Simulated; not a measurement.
# Calculations on C2H5AlSi

Part 1: Relaxation

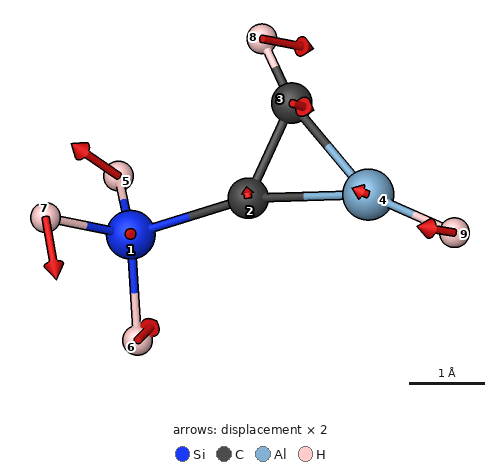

A relaxation of C2H5AlSi. The starting structure is drawn; red arrows show the displacements, magnified 2 times. The two geometries are superimposed by the best rigid fit.

A ball-and-stick model, seen at a tilt.

The run was meant to prepare an end point of a later path (torsion) calculation, from a guessed geometry; whether the relaxed structure still is that end point isn't judged here.

All numbers below come from RKS B3LYP-D4/def2-SVP.

Input
```yaml
crystal:
  periodic: [false, false, false]
  atoms:
    - { symbol: Si, position_ang: [-0.09023, 1.1049, -1.15607] }
    - { symbol: C, position_ang: [0.02532, -0.05792, 0.33271] }
    - { symbol: C, position_ang: [0.03315, -1.46645, 0.29421] }
    - { symbol: Al, position_ang: [0.157, -0.84225, 2.09812] }
    - { symbol: H, position_ang: [-0.88334, 0.50166, -2.2328] }
    - { symbol: H, position_ang: [-0.72577, 2.35149, -0.717] }
    - { symbol: H, position_ang: [1.26499, 1.37785, -1.6472] }
    - { symbol: H, position_ang: [-0.03798, -2.05224, -0.62408] }
    - { symbol: H, position_ang: [0.25686, -0.91705, 3.65211] }
basis:
  gaussian: { orbitals: def2-SVP }
hamiltonian:
  xc: b3lyp
  dispersion: d4
relax:
  f_tol: 0.015
  max_steps: 40
```

Command:
```bash
dft run input.yaml --threads 1 --pin off --max-ram 2048MiB --backend cpu --events-out ev --progress --plain --runs-dir out
```

Q: Which element moves most?

A: Hydrogen: up to 0.49 Å, against 0.24 Å for carbon.

Q: What happened in the run?

A: The largest moves after the best rigid fit, 0.49 Å, are those of H5 and H8. Largest moves by element: H 0.49 Å, C 0.24 Å, Al 0.13 Å, Si 0.07 Å. Among the contacts that change: C2–Al4 1.936 → 1.883 Å, C3–Al4 1.913 → 1.861 Å, Si1–H5 1.467 → 1.497 Å, C2–C3 1.409 → 1.379 Å. Bond angles that change, for instance: Si1–C2–C3 126.4° → 131.7°, Si1–C2–Al4 166.0° → 160.8°, C2–C3–H8 124.0° → 127.1°. Among other motions, torsion angles change about Si1–C2 by about 30°. The energy falls by 13.1 kJ/mol in 10 accepted moves (13 points after the start). The largest force component goes from 1.7 to 0.013 eV/Å. The line search rejected the trial steps at points 6, 7, 12 of the run, counted from 0.

Part 2: Relaxation

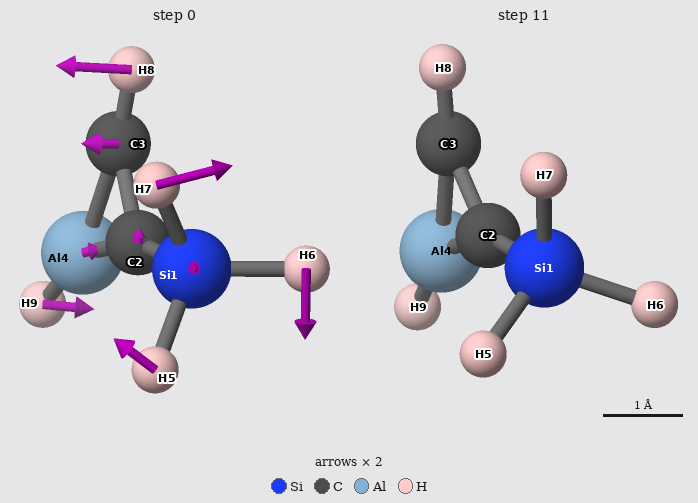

The structure of C₂H₅AlSi before (left) and after (right) a relaxation, at one scale. The purple arrows give the displacements, magnified 2 times.

A ball-and-stick model, seen from a free direction.

The run was meant to prepare an end point of a later path (torsion) calculation, from a guessed geometry; whether the relaxed structure still is that end point isn't judged here.

Theory: RKS B3LYP-D4/def2-SVP.

The input:
```yaml
crystal:
  periodic: [false, false, false]
  atoms:
    - { symbol: Si, position_ang: [-0.09023, 1.1049, -1.15607] }
    - { symbol: C, position_ang: [0.02532, -0.05792, 0.33271] }
    - { symbol: C, position_ang: [1.07796, -0.11637, 1.26761] }
    - { symbol: Al, position_ang: [-0.27351, -1.40076, 1.6953] }
    - { symbol: H, position_ang: [-0.88334, 0.50166, -2.2328] }
    - { symbol: H, position_ang: [-0.72577, 2.35149, -0.717] }
    - { symbol: H, position_ang: [1.26499, 1.37785, -1.6472] }
    - { symbol: H, position_ang: [1.96761, 0.51465, 1.22514] }
    - { symbol: H, position_ang: [-0.98262, -2.55205, 2.47129] }
basis:
  gaussian: { orbitals: def2-SVP }
hamiltonian:
  xc: b3lyp
  dispersion: d4
relax:
  f_tol: 0.015
  max_steps: 40
output:
  orbitals: {}
```

Launched with:
```bash
dft run input.yaml --threads 1 --pin off --max-ram 2048MiB --backend cpu --events-out ev --progress --plain --runs-dir out
```

Question: Summarise the run.

Answer: The energy falls by 12.7 kJ/mol in 10 accepted moves (11 points after the start). The largest force component goes from 1.7 to 0.0078 eV/Å. The line search rejected the trial step at point 3 of the run, counted from 0. H7 moves most after the best rigid fit: 0.51 Å. By element the largest moves are H 0.51 Å, C 0.25 Å, Al 0.13 Å, Si 0.07 Å. Some distances before and after: C2–Al4 1.936 → 1.883 Å, C3–Al4 1.913 → 1.861 Å, C2–C3 1.409 → 1.379 Å, Si1–H7 1.467 → 1.497 Å. Among the angles between lasting bonds that change: Si1–C2–C3 126.4° → 131.8°, Si1–C2–Al4 166.0° → 160.6°, C2–C3–H8 124.0° → 127.2°. Among other motions, torsion angles change about Si1–C2 by about 30°.

Part 3: Path

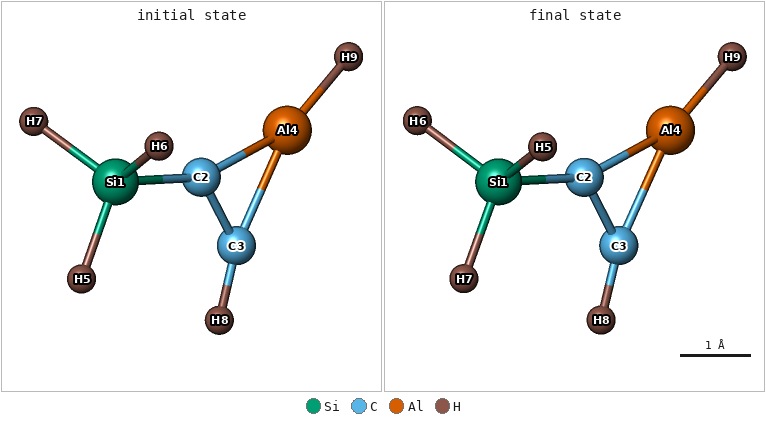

The two relaxed end points of a path for C2H5AlSi. A ball-and-stick model, seen from a free direction.

The calculation used RKS B3LYP-D4/def2-SVP.

Input file:
```yaml
crystal:
  periodic: [false, false, false]
  atoms:
    - { symbol: Si, position_ang: [-0.033329, 1.092557, -1.127366] }
    - { symbol: C, position_ang: [0.03474, -0.126835, 0.282422] }
    - { symbol: C, position_ang: [-0.201345, -1.484795, 0.33271] }
    - { symbol: Al, position_ang: [0.262726, -0.833828, 2.012765] }
    - { symbol: H, position_ang: [-0.438075, 0.436248, -2.41092] }
    - { symbol: H, position_ang: [-1.01305, 2.177043, -0.817061] }
    - { symbol: H, position_ang: [1.306116, 1.726862, -1.317914] }
    - { symbol: H, position_ang: [-0.493455, -2.139255, -0.501841] }
    - { symbol: H, position_ang: [0.575672, -0.848008, 3.547205] }
basis:
  gaussian: { orbitals: def2-SVP }
hamiltonian:
  xc: b3lyp
  dispersion: d4
neb:
  order_check: false
  images: 9
  f_tol: 0.05
  max_iterations: 60
  initial_path: idpp
  final_atoms:
    - { symbol: Si, position_ang: [-0.20818346, 1.06886827, -1.13147935] }
    - { symbol: C, position_ang: [-0.01159229, -0.13539982, 0.27941459] }
    - { symbol: C, position_ang: [0.57480291, -1.38134451, 0.35022103] }
    - { symbol: Al, position_ang: [-0.12127867, -0.88528307, 2.00311204] }
    - { symbol: H, position_ang: [-1.65638885, 1.36044936, -1.35411958] }
    - { symbol: H, position_ang: [0.47259941, 2.35656872, -0.79892974] }
    - { symbol: H, position_ang: [0.37323719, 0.53632835, -2.40429694] }
    - { symbol: H, position_ang: [1.06630541, -1.93161482, -0.46554426] }
    - { symbol: H, position_ang: [-0.48950164, -0.98858347, 3.52162221] }
```

Run as
```bash
dft run input.yaml --threads 1 --pin off --max-ram 2048MiB --backend cpu --events-out ev --progress --plain --runs-dir out
```

**What barrier does the band find between them, and by what path?**

The barrier is about 0.036 eV in both directions, with image 5 at the top; the ends have the same energy. The motion is a rotation about the Si1–C2 bond by about 120°. No bond forms or breaks between the ends. The band converged in 4 iterations, with a climbing image at the top. At the top, the vibrational analysis gives one imaginary mode (101i cm⁻¹), as a transition state must have.

Energies of the converged images:

```tsv
image	path (Å)	E (eV)
0	0.00	0.000
1	0.39	0.004
2	0.77	0.013
3	1.16	0.024
4	1.54	0.033
5	1.93	0.036
6	2.32	0.032
7	2.71	0.023
8	3.10	0.012
9	3.49	0.003
10	3.88	0.000
```

The geometry at the top of the path:

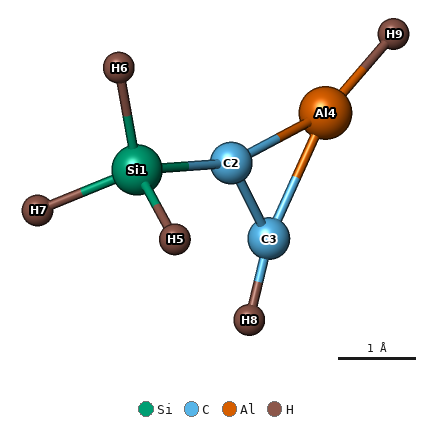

Wall time of the runs: B3LYP-D4/def2-SVP relaxation (2 runs, 9 atoms), 43 to 49 s each; B3LYP-D4/def2-SVP path search (9 atoms), 2.8 min; B3LYP-D4/def2-SVP vibrational analysis, 2.8 min. They ran on one thread of Intel Xeon at 2.7 GHz. Each time covers all that its run computed. The hosts were shared, so the times are rough. The program was a development build.
